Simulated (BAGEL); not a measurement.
**C3H4F2 (SMILES C/C(F)=C\F), step by step**

Aim: a single-point energy (HF/def2-SVP), then a single-point energy (NEVPT2(2,2)/def2-SVP), then a single-point energy (CASPT2(2,2)/def2-SVP) of C3H4F2. 

The calculation is run with BAGEL 1.2.2.

1 further run of the same task is left out (set aside as unsound or not needed).

### 1 The molecule

C3H4F2 has 9 atoms, charge 0, and is taken as a singlet. SMILES: `C/C(F)=C\F`. One bond was lengthened or shortened from a relaxed shape.

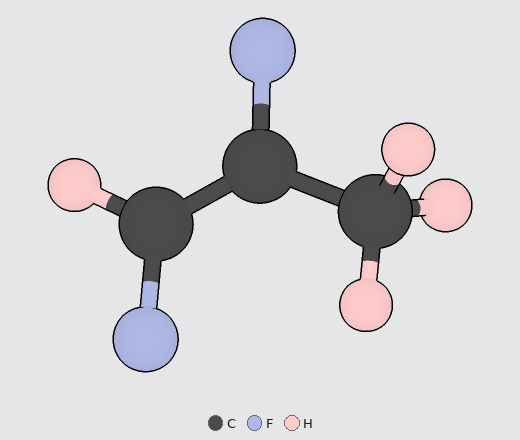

The structure, seen from a chosen angle (carbon dark grey, fluorine light blue, hydrogen pink).

### 2 The energy at HF/def2-SVP (density fitting with svp-jkfit) (run 1)

Input file input.json:

```json
{ "bagel" : [

{
  "title" : "molecule",
  "basis" : "svp",
  "df_basis" : "svp-jkfit",
  "angstrom" : "true",
  "geometry" : [
    { "atom" : "C", "xyz" : [   -0.144777,   -0.761753,   -0.756639 ] },
    { "atom" : "C", "xyz" : [    0.402423,    0.337647,    0.061361 ] },
    { "atom" : "F", "xyz" : [    1.742723,    0.450447,    0.017661 ] },
    { "atom" : "C", "xyz" : [   -0.251977,    1.205647,    0.815161 ] },
    { "atom" : "F", "xyz" : [   -1.587077,    1.162047,    0.913261 ] },
    { "atom" : "H", "xyz" : [   -1.230077,   -0.790253,   -0.672839 ] },
    { "atom" : "H", "xyz" : [    0.324300,   -1.864700,   -0.376800 ] },
    { "atom" : "H", "xyz" : [    0.127823,   -0.626253,   -1.806839 ] },
    { "atom" : "H", "xyz" : [    0.215723,    1.991747,    1.392361 ] }
  ]
},
{ "title" : "hf" },
{ "title" : "print", "file" : "orbitals.molden", "orbitals" : "true" }

]}
```

Launch:

```console
BAGEL_NUM_THREADS=1 BAGEL input.json > input.out
```

What it wrote:

```text
* using 1 threads per process

  ===============================================================
  ===============================================================

  *** Geometry ***

  { "atom" : "C", "xyz" : [     -0.273589,     -1.439505,     -1.429840 ] },
  { "atom" : "C", "xyz" : [      0.760469,      0.638060,      0.115955 ] },
  { "atom" : "F", "xyz" : [      3.293269,      0.851221,      0.033374 ] },
  { "atom" : "C", "xyz" : [     -0.476168,      2.278343,      1.540431 ] },
  { "atom" : "F", "xyz" : [     -2.999141,      2.195951,      1.725813 ] },
  { "atom" : "H", "xyz" : [     -2.324509,     -1.493362,     -1.271481 ] },
  { "atom" : "H", "xyz" : [      0.612838,     -3.523772,     -0.712049 ] },
  { "atom" : "H", "xyz" : [      0.241550,     -1.183447,     -3.414431 ] },
  { "atom" : "H", "xyz" : [      0.407657,      3.763856,      2.631181 ] },

  Number of auxiliary basis functions:      451

  Since a DF basis is specified, we compute 2- and 3-index integrals:
    o Being stored without compression. Storage requirement is 0.029 GB

  Number of basis functions:       90
  Number of electrons      :       40

    * METHOD: MOLECULE                             0.37

  *** RHF ***

  === Nuclear Repulsion ===
   172.3352636284

      * DIIS with orbital gradients will be used.

  === RHF iteration (svp) ===
      0       -314.34698649          0.01511072           0.09
      1       -314.47283277          0.00824429           0.09
      2       -314.50924985          0.00163745           0.10
      3       -314.51111517          0.00038759           0.09
      4       -314.51121690          0.00008778           0.08
      5       -314.51122489          0.00002911           0.09
      6       -314.51122578          0.00001208           0.09
      7       -314.51122592          0.00000331           0.08
      8       -314.51122593          0.00000148           0.07
      9       -314.51122593          0.00000053           0.07
     10       -314.51122593          0.00000018           0.07
     11       -314.51122593          0.00000007           0.08
     12       -314.51122593          0.00000002           0.08
     13       -314.51122593          0.00000001           0.08
     14       -314.51122593          0.00000000           0.08
    * SCF iteration converged.

    * Permanent dipole moment:
           (    0.053813,     0.166877,     0.165753) a.u.

    * METHOD: HF                                   1.44

    * METHOD: PRINT                                0.02

  ===============================================================
```

Run time: 2.1 s. Hardware: 1 thread of Intel Xeon Platinum 8259CL at 2.50GHz (Skylake/Cascade Lake), shared host; peak memory 0.15 GiB.

### 3 A single-point energy at NEVPT2(2,2)/def2-SVP (density fitting with svp-jkfit) (run 2)

input.json, as its differences from that of step 2:

```diff
@@ -19,4 +19,22 @@
 },
-{ "title" : "hf" },
-{ "title" : "print", "file" : "orbitals.molden", "orbitals" : "true" }
+{
+  "title" : "hf",
+  "charge" : 0
+},
+{
+  "title" : "nevpt2",
+  "nstate" : 1,
+  "nact" : 2,
+  "nclosed" : 19,
+  "charge" : 0,
+  "active" : [19, 21],
+  "maxiter" : 200,
+  "natocc" : "true",
+  "ncore" : 5
+},
+{
+  "title" : "print",
+  "file" : "orbitals.molden",
+  "orbitals" : "true"
+}
```

Launch:

```console
BAGEL_NUM_THREADS=1 BAGEL input.json > input.out
```

What it wrote:

```text
* using 1 threads per process

  ===============================================================
  ===============================================================

  *** Geometry ***

  { "atom" : "C", "xyz" : [     -0.273589,     -1.439505,     -1.429840 ] },
  { "atom" : "C", "xyz" : [      0.760469,      0.638060,      0.115955 ] },
  { "atom" : "F", "xyz" : [      3.293269,      0.851221,      0.033374 ] },
  { "atom" : "C", "xyz" : [     -0.476168,      2.278343,      1.540431 ] },
  { "atom" : "F", "xyz" : [     -2.999141,      2.195951,      1.725813 ] },
  { "atom" : "H", "xyz" : [     -2.324509,     -1.493362,     -1.271481 ] },
  { "atom" : "H", "xyz" : [      0.612838,     -3.523772,     -0.712049 ] },
  { "atom" : "H", "xyz" : [      0.241550,     -1.183447,     -3.414431 ] },
  { "atom" : "H", "xyz" : [      0.407657,      3.763856,      2.631181 ] },

  Number of auxiliary basis functions:      451

  Since a DF basis is specified, we compute 2- and 3-index integrals:
    o Being stored without compression. Storage requirement is 0.029 GB

  Number of basis functions:       90
  Number of electrons      :       40

    * METHOD: MOLECULE                             0.40

  *** RHF ***

  === Nuclear Repulsion ===
   172.3352636284

      * DIIS with orbital gradients will be used.

  === RHF iteration (svp) ===
      0       -314.34698649          0.01511072           0.08
      1       -314.47283277          0.00824429           0.07
      2       -314.50924985          0.00163745           0.09
      3       -314.51111517          0.00038759           0.08
      4       -314.51121690          0.00008778           0.07
      5       -314.51122489          0.00002911           0.07
      6       -314.51122578          0.00001208           0.07
      7       -314.51122592          0.00000331           0.07
      8       -314.51122593          0.00000148           0.07
      9       -314.51122593          0.00000053           0.07
     10       -314.51122593          0.00000018           0.07
     11       -314.51122593          0.00000007           0.08
     12       -314.51122593          0.00000002           0.09
     13       -314.51122593          0.00000001           0.09
     14       -314.51122593          0.00000000           0.10
    * SCF iteration converged.

    * Permanent dipole moment:
           (    0.053813,     0.166877,     0.165753) a.u.

    * METHOD: HF                                   1.40

    * freezing 5 orbitals
  ---------------------------
      CASSCF calculation
  ---------------------------

    ==== Active orbitals : =====
         Orbital 19
         Orbital 21
    ============================

    * nstate   :      1
    * nclosed  :     19
    * nact     :      2
    * nvirt    :     69
  === CASSCF iteration (svp) ===

    * Using the second-order algorithm

      0  0      -314.51187911     1.58e-04      0.03

      1  0      -314.51813969     7.19e-04      0.57

      2  0      -314.52828534     7.62e-04      0.53

      3  0      -314.53110001     1.51e-04      0.50

      4  0      -314.53116325     2.96e-05      0.47

      5  0      -314.53116423     4.17e-06      0.51

      6  0      -314.53116425     6.10e-07      0.49

      7  0      -314.53116425     1.10e-07      0.49

      8  0      -314.53116425     2.41e-08      0.48

      9  0      -314.53116425     5.72e-09      0.46

    * Second-order optimization converged. *

     guess   0:   closed 1.                   open ..

  === FCI iteration ===

      0  0      -314.51087729     8.34e-02      0.00
      1  0      -314.53116277     5.56e-04      0.00
      2  0 *    -314.53116425     2.25e-16      0.00

     * ci vector, state   0, <S^2> = 0.0000
       2.     0.9926906784
       .2    -0.1206864411

  === DF-NEVPT2 calculation ===

    * 3-index integral transformation done
    * assembly done

      NEVPT2 correlation energy:   -0.7482091348      0.37

          (+0)     -0.6945558406
          (+0)'    -0.0146645377
          (+1)     -0.0048133023
          (+1)'    -0.0000000000
          (+2)     -0.0002011610
          (-1)     -0.0254451933
          (-1)'     0.0000000000
          (-2)     -0.0085290998

      NEVPT2 total energy:       -315.2793733819

    * METHOD: NEVPT2                               5.34

    * METHOD: PRINT                                0.02

  ===============================================================
```

Wall time 7.5 s (1 thread of Intel Xeon Platinum 8259CL at 2.50GHz (Skylake/Cascade Lake), shared host); peak memory 0.15 GiB.

### 4 The energy at CASPT2(2,2)/def2-SVP (density fitting with svp-jkfit) (run 3)

Input file calc.json:

```json
{ "bagel" : [

{
  "title" : "molecule",
  "basis" : "svp",
  "df_basis" : "svp-jkfit",
  "angstrom" : "true",
  "geometry" : [
    { "atom" : "C", "xyz" : [   -0.144777,   -0.761753,   -0.756639 ] },
    { "atom" : "C", "xyz" : [    0.402423,    0.337647,    0.061361 ] },
    { "atom" : "F", "xyz" : [    1.742723,    0.450447,    0.017661 ] },
    { "atom" : "C", "xyz" : [   -0.251977,    1.205647,    0.815161 ] },
    { "atom" : "F", "xyz" : [   -1.587077,    1.162047,    0.913261 ] },
    { "atom" : "H", "xyz" : [   -1.230077,   -0.790253,   -0.672839 ] },
    { "atom" : "H", "xyz" : [    0.324300,   -1.864700,   -0.376800 ] },
    { "atom" : "H", "xyz" : [    0.127823,   -0.626253,   -1.806839 ] },
    { "atom" : "H", "xyz" : [    0.215723,    1.991747,    1.392361 ] }
  ]
},
{
  "title" : "hf",
  "charge" : 0
},
{
  "title" : "casscf",
  "nstate" : 1,
  "nact" : 2,
  "nclosed" : 19,
  "charge" : 0,
  "active" : [19, 21],
  "maxiter" : 200,
  "natocc" : "true"
},
{
  "title" : "print",
  "file" : "orbitals.molden",
  "orbitals" : "true"
},
{
  "title" : "smith",
  "method" : "caspt2",
  "ms" : "true",
  "xms" : "true",
  "sssr" : "true",
  "shift" : 0.2,
  "shift_imag" : "true",
  "ncore" : 5
}

]}
```

Launch:

```console
BAGEL_NUM_THREADS=1 BAGEL calc.json > calc.out
```

What it wrote:

```text
* using 1 threads per process

  ===============================================================
  ===============================================================

  *** Geometry ***

  { "atom" : "C", "xyz" : [     -0.273589,     -1.439505,     -1.429840 ] },
  { "atom" : "C", "xyz" : [      0.760469,      0.638060,      0.115955 ] },
  { "atom" : "F", "xyz" : [      3.293269,      0.851221,      0.033374 ] },
  { "atom" : "C", "xyz" : [     -0.476168,      2.278343,      1.540431 ] },
  { "atom" : "F", "xyz" : [     -2.999141,      2.195951,      1.725813 ] },
  { "atom" : "H", "xyz" : [     -2.324509,     -1.493362,     -1.271481 ] },
  { "atom" : "H", "xyz" : [      0.612838,     -3.523772,     -0.712049 ] },
  { "atom" : "H", "xyz" : [      0.241550,     -1.183447,     -3.414431 ] },
  { "atom" : "H", "xyz" : [      0.407657,      3.763856,      2.631181 ] },

  Number of auxiliary basis functions:      451

  Since a DF basis is specified, we compute 2- and 3-index integrals:
    o Being stored without compression. Storage requirement is 0.029 GB

  Number of basis functions:       90
  Number of electrons      :       40

    * METHOD: MOLECULE                             0.42

  *** RHF ***

  === Nuclear Repulsion ===
   172.3352636284

      * DIIS with orbital gradients will be used.

  === RHF iteration (svp) ===
      0       -314.34698649          0.01511072           0.11
      1       -314.47283277          0.00824429           0.09
      2       -314.50924985          0.00163745           0.07
      3       -314.51111517          0.00038759           0.07
      4       -314.51121690          0.00008778           0.07
      5       -314.51122489          0.00002911           0.07
      6       -314.51122578          0.00001208           0.07
      7       -314.51122592          0.00000331           0.07
      8       -314.51122593          0.00000148           0.07
      9       -314.51122593          0.00000053           0.07
     10       -314.51122593          0.00000018           0.08
     11       -314.51122593          0.00000007           0.09
     12       -314.51122593          0.00000002           0.07
     13       -314.51122593          0.00000001           0.07
     14       -314.51122593          0.00000000           0.07
    * SCF iteration converged.

    * Permanent dipole moment:
           (    0.053813,     0.166877,     0.165753) a.u.

    * METHOD: HF                                   1.42

  ---------------------------
      CASSCF calculation
  ---------------------------

    ==== Active orbitals : =====
         Orbital 19
         Orbital 21
    ============================

    * nstate   :      1
    * nclosed  :     19
    * nact     :      2
    * nvirt    :     69
  === CASSCF iteration (svp) ===

    * Using the second-order algorithm

      0  0      -314.51187911     1.58e-04      0.02

      1  0      -314.51813969     7.19e-04      0.52

      2  0      -314.52828534     7.62e-04      0.53

      3  0      -314.53110001     1.51e-04      0.47

      4  0      -314.53116325     2.96e-05      0.49

      5  0      -314.53116423     4.17e-06      0.53

      6  0      -314.53116425     6.10e-07      0.60

      7  0      -314.53116425     1.10e-07      0.55

      8  0      -314.53116425     2.41e-08      0.45

      9  0      -314.53116425     5.72e-09      0.48

    * Second-order optimization converged. *

     guess   0:   closed 1.                   open ..

  === FCI iteration ===

      0  0      -314.51087729     8.34e-02      0.00
      1  0      -314.53116277     5.56e-04      0.00
      2  0 *    -314.53116425     2.25e-16      0.00

     * ci vector, state   0, <S^2> = 0.0000
       2.     0.9926906784
       .2    -0.1206864411

    * METHOD: CASSCF                               4.85

    * METHOD: PRINT                                0.03

  === SMITH program ===

    * freezing 5 orbitals

    * Approximate memory requirement for SMITH calulation per MPI process:
      o Storage requirement for T-amplitude, lambda, and residual is 0.04 GB
      o Storage requirement for MO integrals is 0.01 GB
    * Calculating and saving rdm4f

    * Zeroth order energy : state  0       -1.1090722094

    * CASPT2 iteration is performed using orthogonal basis

      -------------------------------------------  CASPT2 iteration  ---------------------------------------------------
       #      aibj      arbs      arbi      airj      risj      airs      arst      rist         Etot      error   time
      ------------------------------------------------------------------------------------------------------------------

       0  -0.69324  -0.01019  -0.02618  -0.00536  -0.00029  -0.01280  -0.00000  -0.00000   -0.7480591  0.0012964   0.31
       1  -0.69355  -0.01025  -0.02628  -0.00549  -0.00031  -0.01313  -0.00000  -0.00000   -0.7490088  0.0002245   0.29
       2  -0.69357  -0.01025  -0.02627  -0.00549  -0.00031  -0.01314  -0.00000  -0.00000   -0.7490431  0.0000473   0.30
       3  -0.69357  -0.01025  -0.02628  -0.00549  -0.00032  -0.01314  -0.00000  -0.00000   -0.7490444  0.0000109   0.31
       4  -0.69357  -0.01025  -0.02628  -0.00549  -0.00032  -0.01314  -0.00000  -0.00000   -0.7490444  0.0000026   0.32
       5  -0.69357  -0.01025  -0.02628  -0.00549  -0.00032  -0.01314  -0.00000   0.00000   -0.7490444  0.0000006   0.32

      ------------------------------------------------------------------------------------------------------------------

    * CASPT2 energy : state  0     -315.2829316089
        w/o shift correction       -315.2802086950
        reference weight              0.8310632886

    * METHOD: SMITH                                2.43

  ===============================================================
```

It took 9.6 s on 1 thread of Intel Xeon Platinum 8259CL at 2.50GHz (Skylake/Cascade Lake), shared host; peak memory 0.29 GiB.

### 5 Outcome

| quantity | value |
| --- | --- |
| run 1, HF/def2-SVP: total energy | -314.51123 Eh |
| run 1, HF/def2-SVP: dipole moment | 0.61 D |
| run 1, HF/def2-SVP: HOMO energy | -10.10 eV |
| run 1, HF/def2-SVP: LUMO energy | 4.38 eV |
| run 1, HF/def2-SVP: HOMO–LUMO gap | 14.48 eV |
| run 2, NEVPT2(2,2)/def2-SVP: total energy | -315.27937 Eh |
| run 3, CASPT2(2,2)/def2-SVP: total energy | -315.28293 Eh |
